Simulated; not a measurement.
# W(100) / 1 × (1 V(100), 1 W(100)) / W(100): do interface resistances add?, part 3 of 3

Aim: resistance against the number of bilayers, first W(100) / 1 × (1 V(100), 1 W(100)) / W(100).

unnamed code; plane-wave DFT, PBE, PAW files; ballistic transport by layer matching (Landauer), zero bias; PAW set soft_1 (the session's first sound run).

So far. Step 6 (With 8 films, k-mesh 12×12×1, bilayers 8): The conductance of the junction is 4.7e14 S/m², 5.5 % under the 5.0e14 S/m² of the last finished run, within the error estimates, leads' steps apart, of 8.9 and 9.3 %.

### Step 8. With 2 films

This step: plane-wave DFT, PBE, PAW files; ballistic transport by layer matching (Landauer), zero bias; changed: basis.ecutwfc = "800 eV", kpoints.mp_grid.grid = [15, 15, 2], basis.xc_grid = 4; PAW set soft_1.

System of this step: W(100) / 2 × (1 V(100), 1 W(100)) / W(100). The cell holds 14 atoms: 12 W and 2 V. Its edges and angles: a = 3.165 Å, b = 3.165 Å, c = 21.755 Å, α = 90.0°, β = 90.0°, γ = 90.0°. It derives from W and V. Regions: lead, 11 atoms (11 W); films, 3 atoms (2 V and 1 W). The structure is stacked along c, and the current runs across the ab planes.

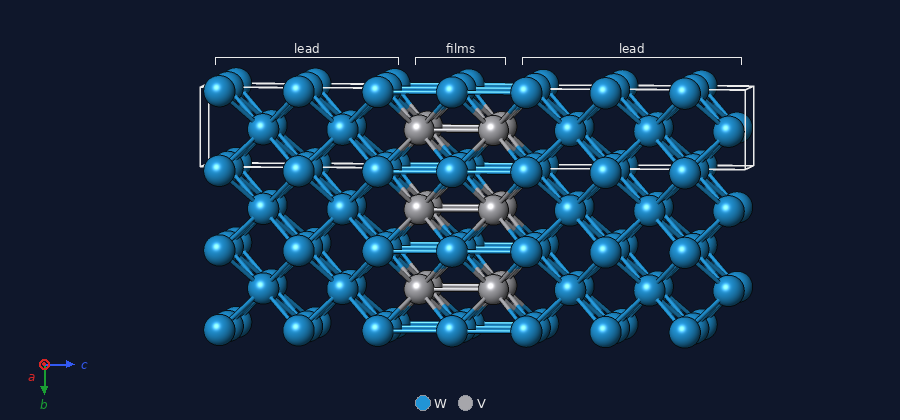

The cell of this step (tungsten blue, vanadium grey). 2×3×1 cells are drawn. Some periodic images of atoms are drawn too.

Input file input.yaml:

```yaml
crystal:
  lattice:
    - [3.1648, 0.0, 0.0]
    - [0.0, 3.1648, 0.0]
    - [0.0, 0.0, 21.7551952563]
  atoms:
    - { symbol: W, position: [0.0, 0.0, 0.0363683245] }
    - { symbol: W, position: [0.5, 0.5, 0.1091049734] }
    - { symbol: W, position: [0.0, 0.0, 0.1818416224] }
    - { symbol: W, position: [0.5, 0.5, 0.2545782713] }
    - { symbol: W, position: [0.0, 0.0, 0.3273149202] }
    - { symbol: V, position: [0.5, 0.5, 0.3954732979] }
    - { symbol: W, position: [0.0, 0.0, 0.4636316755] }
    - { symbol: V, position: [0.5, 0.5, 0.5317900532] }
    - { symbol: W, position: [0.0, 0.0, 0.5999484308] }
    - { symbol: W, position: [0.5, 0.5, 0.6726850798] }
    - { symbol: W, position: [0.0, 0.0, 0.7454217287] }
    - { symbol: W, position: [0.5, 0.5, 0.8181583776] }
    - { symbol: W, position: [0.0, 0.0, 0.8908950266] }
    - { symbol: W, position: [0.5, 0.5, 0.9636316755] }
kpoints:
  mp_grid: { grid: [15, 15, 2] }
hamiltonian:
  xc: pbe
  pseudopotentials: { kind: paw, paw: { folder: soft_1 } }
scf:
  occupations: { method: fermi_dirac, width: 0.1 }
output:
  transmission:
    leads: [[0, 1]]
    kmesh: [24, 24]
    e_range: [-0.27, 0.27]
    de: 0.036
  write_potential: true
  write_density: true
  volumetric_format: npy
basis:
  ecutwfc: "800 eV"
  xc_grid: 4
```

Started as:

```
$ dft run input.yaml --threads 4 --pin off --max-ram 8192MiB --backend cpu --events-out ev --progress --plain --runs-dir out
```

Numbers of over 12 decimals in the logs are rounded to 6 here.

Output:

```text
[...]
Crystal: 14 atoms, lattice volume = 217.899 Å³
Basis set: ecut = 800 eV, 11245 PW (Γ), exchange–correlation on 120×120×864 points (64 copies of the dense FFT grid, shifted against one another)
Bands: 117, of which v1, the nominal top of the filled ones, is band 97 counted from 1 (96 counted from 0)
Symmetry: 16 space group operations
[...]
k-points: 72 of 450
[...]
SCF iter   1: F=—  HF=-130484.304640 eV  |F-HF|=—  |Δ(HF+E_count)|=         —  Δρ=3.01e-1  dr2=2.10e3  ethr=3.10e-3  ⟨swp⟩=4.9  Hψ=31328  notcnv=0  defer=26
[...]
SCF iter  11: F=-130456.403621 eV  HF=-130456.403621 eV  |F-HF|=3.02e-8  |Δ(HF+E_count)|=   1.83e-8  Δρ=1.08e-6  dr2=3.10e-8  ethr=5.15e-11  ⟨swp⟩=6.4  Hψ=22679  notcnv=0
SCF 1 converged in 11 iterations: F = -130456.403621 eV  dr2 = 3.10e-8
[...]
transmission: 353 of 3458 steps passed
transmission: 695 of 3458 steps passed
[...]
transmission: 3458 of 3458 steps passed
SCF converged after 11 iterations
Free energy (F): -130456.403621 eV
[...]
Internal energy: -130456.192241 eV  (E = F + TS)
E sigma→0 (E₀):  -130456.297931 eV
Entropy (-TS):   -0.211380 eV (-15.099 meV/atom)
Fermi energy:    21.486466 eV
[...]
--- Band table (eV; the first three rows and the last of 72) ---
  k-point 0: bands = [... 93 lower, 21.1181, 21.3942, 21.4022, 21.4759, 21.4759, 21.6505, 21.6505, 21.7477, ... 16 higher]
  k-point 1: bands = [... 93 lower, 21.0985, 21.1286, 21.1286, 21.4437, 21.4437, 21.4760, 21.4760, 21.8293, ... 16 higher]
  k-point 2: bands = [... 93 lower, 21.2148, 21.3161, 21.3792, 21.4256, 21.4803, 21.7253, 21.7547, 21.7998, ... 16 higher]
  k-point 71: bands = [... 93 lower, 20.9216, 21.8302, 21.8747, 21.9859, 22.0298, 23.3096, 23.5456, 23.5859, ... 16 higher]
--- Transmission ---
  basis      : 177 plane waves across, 38 finite elements along
  points     : 91, standing for a mesh of 24 x 24
[...]
filled         : 27.1 meV under the level at which it is neutral
    channels       : 1.246528e0 a spin
[...]
slowest decay  : 0.0174 /Å at (0.2917, 0.2500)
  junction   : crystal 0 to crystal 0, -0.70 to 19.47 Å
    transmission   : 6.972531e-1 a spin
[...]
resistance     : 7.9554e-4 Ω µm² beyond half of each lead's own
```

It took 4.9 min on 4 threads of Intel Xeon 6975P-C (Granite Rapids), shared host; peak memory 4 GiB.

This step gave:

| Item | Value |
| --- | --- |
| free energy | -130456.4036 eV |
| energy at zero smearing | -130456.2979 eV |
| Fermi energy | 21.49 eV |
| step of the lead's potential | 5.9 meV |
| ballistic conductance of the lead | 9.47e14 S/m² |
| estimated errors of the lead's conductance | 0, 6.7, 2.2 % (band edges, k-mesh, distance from neutral) |
| lead conductance per cell | 1.224 G₀ |
| conductance of the junction | 5.40e14 S/m² |
| junction conductance per cell | 0.6984 G₀ |
| estimated errors of the junction's conductance | 0, 0, 7.6, 1.9, 0.4 % (energy step, band edges, k-mesh, leads' steps, distance from neutral) |
| area resistance that the stack adds (contact term taken off, spin by spin) | 0.7955 fΩ m² |

Per spin. The transmission, zone mean by energy, zero at the Fermi level:

```
energy (eV)  transmission, zone mean
     -0.270                    0.787
     -0.234                    0.777
     -0.198                    0.761
     -0.162                    0.763
     -0.126                    0.743
     -0.090                    0.726
     -0.054                    0.701
     -0.018                    0.704
      0.018                    0.697
      0.054                    0.689
      0.090                    0.690
      0.126                    0.709
      0.162                    0.725
      0.198                    0.737
      0.234                    0.755
      0.270                    0.772
```

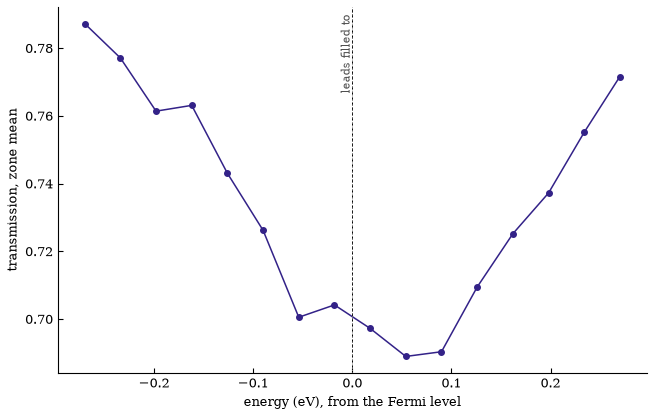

Transmission, zone mean against energy.

With the changed settings the conductance of the junction moves by -0.52 % from the earlier run's 5.4e14 S/m².

### Step 9. Results

| Item | Value |
| --- | --- |
| area resistance, 1 film | 0.414 fΩ m² |
| area resistance, 2 films | 0.781 fΩ m² |
| area resistance, 4 films | 1.03 fΩ m² |
| area resistance, 6 films | 0.928 fΩ m² |
| area resistance, 8 films | 1.06 fΩ m² |

What this shows: The stack adds 0.41 fΩ m² with 1 film and 1.1 fΩ m² with 8. From 2 to 8 films it grows by 36 %, though no single step exceeds the two runs' error estimates together. The last film adds 0.067 fΩ m², against 0.41 per film at the start: coherent reflections don't add like series resistors. Atoms sit on ideal sites and aren't relaxed. Spin-orbit coupling is left out, which matters for W. The program's error estimates for the conductances, leads' steps apart, run from 6.7 to 9.3 %. V(100) is stretched by 4.6 % in plane to fit W(100), at its own atomic volume.

[Logs are printed without paths, hosts, clocks, repeated set-up lines and the standing remarks that a program may print on its own settings, such as how far it seeks lower states.]

[Hosts, paths, dates, database ids (printed as entryN), source tags and the programs' standing remarks are cut or masked in the printed files.]
